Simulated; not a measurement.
# Run report: SiC, single-point calculation (part 1 of 2)

- system: SiC (Fm-3m, 2 atoms in the cell)
- method: DFT PBE0, scalar-relativistic, plane waves, PAW, no spin polarisation

Figures and captions count atoms from 1; the log counts them from 0 in places.

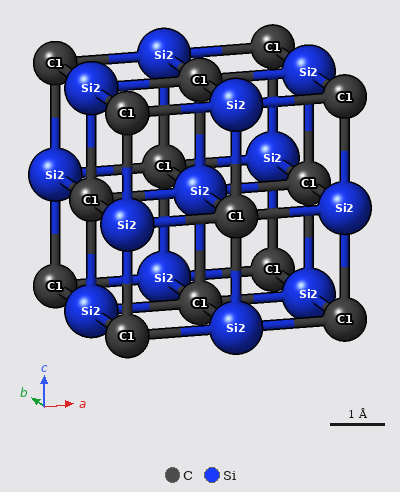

*The structure (ball-and-stick view of the cell 4 times as large as that of the calculation, set on its symmetry axes, seen slightly off an axis; atoms are numbered from 1 in the order of the input). An atom can appear more than once, as a periodic image.*

Near neighbours in the periodic cell (some may lie outside the picture): C has 6 Si at 2.14 Å; Si has 6 C at 2.14 Å.

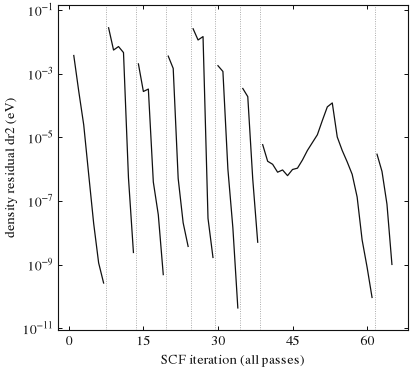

*Convergence of the self-consistent field: density residual dr2 against the SCF iteration. The run starts with a semilocal functional; after that each stretch between dotted lines is one SCF of the hybrid functional between two exact rebuilds of the exchange operator by the outer loop. Early passes are stopped at a loose threshold.*

The 9 passes take 4 to 23 iterations each, 65 in all.

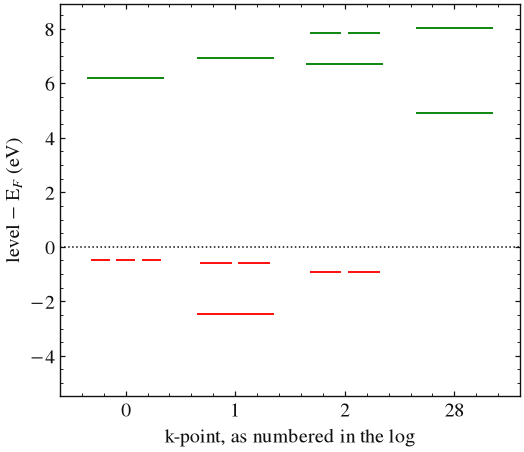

*Kohn–Sham levels near the Fermi level (dotted) at the few k-points that the log prints; levels within 0.02 eV of each other stand side by side.*

The system is metallic on the full mesh.

These pictures come from the run below.

Input file:
```yaml
crystal:
  lattice:
    - [0.0, 2.1351308635, 2.1351308635]
    - [2.1351308635, 0.0, 2.1351308635]
    - [2.1351308635, 2.1351308635, 0.0]
  atoms:
    - { symbol: C, position: [0.0, 0.0, 0.0] }
    - { symbol: Si, position: [0.5, 0.5, 0.5] }
basis:
  ecutwfc: 420
kpoints:
  mp_grid: { grid: [8, 8, 8] }
hamiltonian:
  xc: pbe0
scf:
  occupations: { method: gaussian, width: 0.05 }
output:
  forces: true
  stress: true
  eigenvalues: true
```

Launch command:
```bash
dft run input.yaml --threads 4 --pin off --max-ram 12288MiB --backend cpu --events-out ev --progress --plain --runs-dir out
```

Output:
```
Warning: output.stress: scf.convergence.dr2_threshold = 1e-7 eV (the SCF's general default) is looser than the 2e-10 eV advised for a printed stress (1e-10 eV for each atom of the cell: 2). What an SCF threshold leaves in a stress goes as its square root, and in the free energy as the threshold itself, and one threshold admits the most on a small cell: of the crystals measured, under no hybrid functional and no lock of the moments, on runs that ended without the residual-converged pass, on stresses that held no estimate of that error, the worst erred by over 100 MPa in a component at 1e-7 eV an atom and by under 5 at 1e-10. Set scf.convergence.dr2_threshold to 2e-10 eV or tighter. The threshold is an SCF's pass mark: one that does not reach it within its budget of iterations ends unconverged, or closes short of it on a stop that the run arms, and scf.convergence.dr2_threshold's page says what that costs each kind of run
Warning: output.stress: scf.exx.energy_threshold = 1e-6 eV is looser than the 2e-8 eV advised for a stress under a hybrid functional (1e-8 eV for each atom of the cell: 2). Every SCF of the exchange loop can meet its threshold on dr2 while the loop round them stops early: no threshold on dr2 bounds what that leaves in the stress. Set scf.exx.energy_threshold to 2e-8 eV or tighter. The threshold is the loop's pass mark: a loop that does not reach it within its budget of cycles ends unconverged, and scf.exx.energy_threshold's page has the law
Engine: dft, aarch64-unknown-linux-gnu
Pseudopotentials: kind: paw
Pseudopotential: C, paw, valence charge 4, recommended cutoff 420 eV (normal), C.paw
Pseudopotential: Si, paw, valence charge 4, recommended cutoff 420 eV (normal), Si.paw
Functional definition: PBE0
  parameter a = 0.25
  parameter kappa = 0.804
  parameter beta = 0.06672455060314922
  exchange = (1 - a)*pbe_x(kappa = kappa, mu = beta*pi^2/3) + a*exact_x
  correlation = pbe_c(beta = beta)
Crystal: 2 atoms, lattice volume = 19.467 Å³
Basis set: ecut = 420 eV, 339 PW (Γ), exchange–correlation on 48×48×48 points (8 copies of the dense FFT grid, shifted against one another)
Bands: 8, of which v1, the nominal top of the filled ones, is band 4 counted from 1 (3 counted from 0)
Symmetry: 48 space group operations
Space group: Fm-3m (ITA 225), of the structure as read, at distance tolerance 2.7e-5 Å
k-points: 29 of 512
Non-local potential: C, projectors of the file, l = 0: 2, l = 1: 2, l = 2: 1
Non-local potential: Si, projectors of the file, l = 0: 2, l = 1: 2, l = 2: 2
PAW form: soft (Blöchl's): semilocal exchange-correlation on the pseudo side does not see the compensation charge
PAW frozen core: C, regenerated for the run's functional, and the local potential with it (the file was generated under x = pbe(κ = 0.804, μ = 0.2195149727645171), c = pbe(β = 0.06672455060314922))
PAW frozen core: Si, regenerated for the run's functional, and the local potential with it (the file was generated under x = pbe(κ = 0.804, μ = 0.2195149727645171), c = pbe(β = 0.06672455060314922))
PAW one-centre angular grid: C, 110 points (default); XC on 64 Gauss nodes
PAW one-centre angular grid: Si, 110 points (default); XC on 64 Gauss nodes
Initial density: superposition of atomic densities (neutral atoms: chi_scale 0, normalization atom), corrected by the library's trained network
Initial wavefunctions: pseudopotential atomic-orbital guess
Functional: x = pbe(κ = 0.804, μ = 0.2195149727645171), c = pbe(β = 0.06672455060314922), warm-up for x = 0.75 pbe(κ = 0.804, μ = 0.2195149727645171) + 0.25 exact, c = pbe(β = 0.06672455060314922)
SCF iter   1: F=—  HF=-885.434873 eV  |F-HF|=—  |Δ(HF+E_count)|=         —  Δρ=4.08e-3  dr2=3.74e-3  ethr=1.77e-3  ⟨swp⟩=6.2  Hψ=1068  notcnv=0
preconditioner: auto → none  [insulator: Δε(μ)=0.149 eV  Ē_g=13.320 eV  σ=0.050 eV  W_gap=0.54  n_scr=0 (ndim 8)  ℏωp=23.8 eV  f_vac=0.000  D(μ)=1.75/eV (n_scr^D=14)]
iter 2 solved again at ethr=3.48e-6 eV; its pass at ethr=4.68e-5 eV (dr2=2.79e-4 eV) is discarded
SCF iter   2: F=—  HF=-885.434127 eV  |F-HF|=—  |Δ(HF+E_count)|=   7.46e-4  Δρ=1.44e-3  dr2=2.80e-4  ethr=3.48e-6  ⟨swp⟩=2.0  Hψ=894  notcnv=0  defer=2
SCF iter   3: F=—  HF=-885.434107 eV  |F-HF|=—  |Δ(HF+E_count)|=   1.99e-5  Δρ=5.99e-4  dr2=2.47e-5  ethr=3.48e-6  ⟨swp⟩=2.6  Hψ=368  notcnv=0  defer=1
SCF iter   4: F=—  HF=-885.434150 eV  |F-HF|=—  |Δ(HF+E_count)|=   4.26e-5  Δρ=5.63e-5  dr2=6.82e-7  ethr=3.09e-7  ⟨swp⟩=3.1  Hψ=418  notcnv=0  defer=1
SCF iter   5: F=—  HF=-885.434150 eV  |F-HF|=—  |Δ(HF+E_count)|=   1.72e-7  Δρ=1.06e-5  dr2=1.98e-8  ethr=8.53e-9  ⟨swp⟩=2.8  Hψ=379  notcnv=0  defer=1
SCF iter   6: F=—  HF=-885.434150 eV  |F-HF|=—  |Δ(HF+E_count)|=  9.89e-10  Δρ=2.42e-6  dr2=1.14e-9  ethr=2.47e-10  ⟨swp⟩=3.3  Hψ=436  notcnv=0
SCF iter   7: F=-885.434150 eV  HF=-885.434150 eV  |F-HF|=1.95e-10  |Δ(HF+E_count)|=  2.48e-10  Δρ=1.17e-6  dr2=2.66e-10  ethr=1.42e-11  ⟨swp⟩=2.2  Hψ=353  notcnv=0
SCF 1 converged in 7 iterations: F = -885.434150 eV  dr2 = 2.66e-10
  greatest PAW one-centre occupation: 0.645 electrons in one spin orbital (limit 2), on the C atom at site 0 (counted from 0), in its partial waves of l = 0
Initial density: handed on by an earlier stage of this run
Initial wavefunctions: those handed on with the density
Functional: x = 0.75 pbe(κ = 0.804, μ = 0.2195149727645171) + 0.25 exact, c = pbe(β = 0.06672455060314922)
Frozen-core exchange: fock
iter 1 solved again at ethr=1.29e-4 eV; its pass at ethr=1.00e-1 eV (dr2=1.03e-2 eV) is discarded
SCF iter   1: F=—  HF=-885.957444 eV  |F-HF|=—  |Δ(HF+E_count)|=         —  Δρ=7.41e-3  dr2=2.78e-2  ethr=1.29e-4  ⟨swp⟩=4.2  Hψ=1112  notcnv=0
preconditioner: auto → none  [metal: Δε(μ)=0.013 eV  Ē_g=15.901 eV  σ=0.050 eV  W_gap=0.14  n_scr=0 (ndim 8)  ℏωp=23.8 eV  f_vac=0.000  D(μ)=1.81/eV (n_scr^D=14)]
SCF iter   2: F=—  HF=-885.953558 eV  |F-HF|=—  |Δ(HF+E_count)|=   3.89e-3  Δρ=3.85e-3  dr2=5.55e-3  ethr=1.23e-4  ⟨swp⟩=2.2  Hψ=459  notcnv=0
SCF iter   3: F=—  HF=-885.952868 eV  |F-HF|=—  |Δ(HF+E_count)|=   6.90e-4  Δρ=1.30e-3  dr2=7.15e-3  ethr=2.36e-5  ⟨swp⟩=2.7  Hψ=395  notcnv=0
SCF iter   4: F=—  HF=-885.952726 eV  |F-HF|=—  |Δ(HF+E_count)|=   1.41e-4  Δρ=1.04e-4  dr2=4.63e-3  ethr=4.49e-6  ⟨swp⟩=2.1  Hψ=354  notcnv=0
SCF iter   5: F=—  HF=-885.952727 eV  |F-HF|=—  |Δ(HF+E_count)|=   9.74e-7  Δρ=5.16e-5  dr2=5.39e-7  ethr=1.87e-8  ⟨swp⟩=3.9  Hψ=636  notcnv=0
SCF iter   6: F=-885.952727 eV  HF=-885.952727 eV  |F-HF|=5.45e-9  |Δ(HF+E_count)|=   1.47e-7  Δρ=3.37e-6  dr2=2.42e-9  ethr=6.73e-9  ⟨swp⟩=2.1  Hψ=380  notcnv=0  defer=1
SCF 2 converged in 6 iterations: F = -885.952727 eV  dr2 = 2.42e-9
  greatest PAW one-centre occupation: 0.644 electrons in one spin orbital (limit 2), on the C atom at site 0 (counted from 0), in its partial waves of l = 0
hybrid outer 1: dexx = +7.525e-3 eV, tail = 2.49e-2 eV
Frozen-core exchange: fock
SCF iter   1: F=—  HF=-885.962800 eV  |F-HF|=—  |Δ(HF+E_count)|=         —  Δρ=1.39e-3  dr2=2.04e-3  ethr=1.55e-3  ⟨swp⟩=2.0  Hψ=465  notcnv=0
preconditioner: auto → none  [metal: Δε(μ)=0.037 eV  Ē_g=15.897 eV  σ=0.050 eV  W_gap=0.40  n_scr=0 (ndim 8)  ℏωp=23.8 eV  f_vac=0.000  D(μ)=1.53/eV (n_scr^D=14)]
SCF iter   2: F=—  HF=-885.962651 eV  |F-HF|=—  |Δ(HF+E_count)|=   1.48e-4  Δρ=2.76e-4  dr2=2.77e-4  ethr=6.15e-6  ⟨swp⟩=2.9  Hψ=413  notcnv=0
SCF iter   3: F=—  HF=-885.962647 eV  |F-HF|=—  |Δ(HF+E_count)|=   4.33e-6  Δρ=8.71e-5  dr2=3.30e-4  ethr=2.18e-7  ⟨swp⟩=3.1  Hψ=396  notcnv=0
SCF iter   4: F=—  HF=-885.962647 eV  |F-HF|=—  |Δ(HF+E_count)|=   8.50e-8  Δρ=4.81e-5  dr2=3.97e-7  ethr=9.56e-9  ⟨swp⟩=3.4  Hψ=582  notcnv=0
SCF iter   5: F=—  HF=-885.962647 eV  |F-HF|=—  |Δ(HF+E_count)|=   1.25e-7  Δρ=1.50e-5  dr2=3.72e-8  ethr=4.97e-9  ⟨swp⟩=2.0  Hψ=366  notcnv=0
SCF iter   6: F=-885.962647 eV  HF=-885.962647 eV  |F-HF|=3.54e-10  |Δ(HF+E_count)|=   1.06e-8  Δρ=1.85e-6  dr2=4.89e-10  ethr=4.65e-10  ⟨swp⟩=3.0  Hψ=513  notcnv=0
SCF 3 converged in 6 iterations: F = -885.962647 eV  dr2 = 4.89e-10
  Residual-converged pass: ⟨swp⟩=3.0  Hψ=425  notcnv=0  max |occ|·‖R‖ = 2.4e-6 eV (tolerance 2.4e-6 eV)  dr2=4.90e-10  dr2_onsite=2.16e-11  max |Δocc| = 8.1e-11
  greatest PAW one-centre occupation: 0.643 electrons in one spin orbital (limit 2), on the C atom at site 0 (counted from 0), in its partial waves of l = 0
hybrid outer 2: dexx = +3.507e-4 eV, tail = 2.96e-4 eV, Δε = 1.59e-1 eV (about 4.23e-2 eV left of the loop's levels)
Frozen-core exchange: fock
SCF iter   1: F=—  HF=-885.963140 eV  |F-HF|=—  |Δ(HF+E_count)|=         —  Δρ=7.58e-4  dr2=3.58e-3  ethr=1.85e-5  ⟨swp⟩=2.5  Hψ=482  notcnv=0
preconditioner: auto → none  [metal: Δε(μ)=0.023 eV  Ē_g=15.895 eV  σ=0.050 eV  W_gap=0.26  n_scr=0 (ndim 8)  ℏωp=23.8 eV  f_vac=0.000  D(μ)=1.66/eV (n_scr^D=14)]
SCF iter   2: F=—  HF=-885.963100 eV  |F-HF|=—  |Δ(HF+E_count)|=   3.99e-5  Δρ=2.00e-4  dr2=1.47e-3  ethr=1.85e-6  ⟨swp⟩=2.8  Hψ=381  notcnv=0
SCF iter   3: F=—  HF=-885.963097 eV  |F-HF|=—  |Δ(HF+E_count)|=   3.10e-6  Δρ=4.88e-5  dr2=5.13e-7  ethr=1.25e-7  ⟨swp⟩=2.4  Hψ=360  notcnv=0
SCF iter   4: F=—  HF=-885.963097 eV  |F-HF|=—  |Δ(HF+E_count)|=   1.17e-7  Δρ=1.24e-5  dr2=2.08e-8  ethr=6.41e-9  ⟨swp⟩=3.0  Hψ=456  notcnv=0
SCF iter   5: F=-885.963097 eV  HF=-885.963097 eV  |F-HF|=2.89e-9  |Δ(HF+E_count)|=   5.68e-9  Δρ=4.87e-6  dr2=3.76e-9  ethr=2.60e-10  ⟨swp⟩=2.9  Hψ=520  notcnv=0  defer=1
SCF 4 converged in 5 iterations: F = -885.963097 eV  dr2 = 3.76e-9
  Residual-converged pass: ⟨swp⟩=2.9  Hψ=437  notcnv=0  max |occ|·‖R‖ = 2.1e-6 eV (tolerance 2.4e-6 eV)  dr2=3.61e-9  dr2_onsite=1.87e-10  max |Δocc| = 2.7e-10
hybrid outer 3: dexx = +3.228e-4 eV, tail = 6.96e-3 eV, Δε = 3.48e-2 eV (about 2.90e-1 eV left of the loop's levels), ΔF = 2.63e-31 eV/Å (tail 7.79e-30)
Frozen-core exchange: fock
```

Run time: the PBE0 single point behind this (2 atoms in its input) needed 8.8 s of wall time on 4 threads of Arm Neoverse V2, with a peak memory of 0.95 GiB. The host was shared with other jobs. The program was a development build.
